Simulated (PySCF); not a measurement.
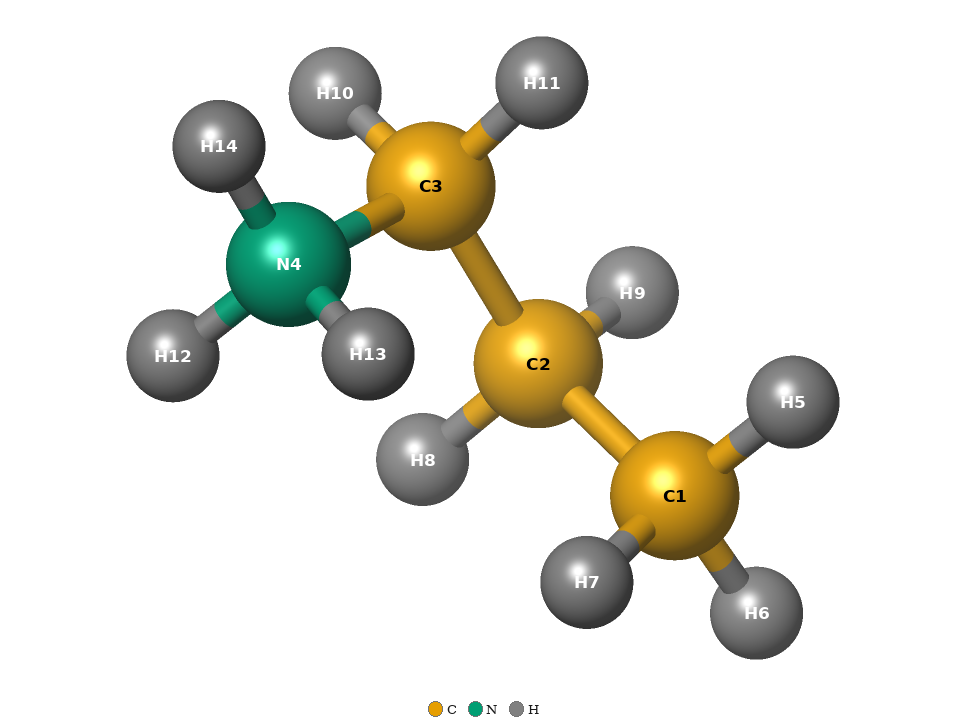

State: charge +1, singlet. The computed structure is the end point of a PBE0-D3(BJ)/def2-SVP optimisation. No frequency run is at hand to confirm it as a minimum. Level of theory: delta-SCF UKS SCAN, pcX-2 on the ionised atom, pcseg-1 elsewhere, spin-free X2C (PySCF 2.14.0).

Give the core-electron binding energies (to vacuum) of C1 1s, C2 1s, C3 1s, N4 1s.

| atom | level | binding energy (eV) |
| --- | --- | --- |
| C1 | 1s | 295.1 |
| C2 | 1s | 295.8 |
| C3 | 1s | 297.8 |
| N4 | 1s | 414.8 |

Time and hardware: the PySCF run behind this (14 atoms in its input) took 29 s of wall time on one thread (processor not recorded).
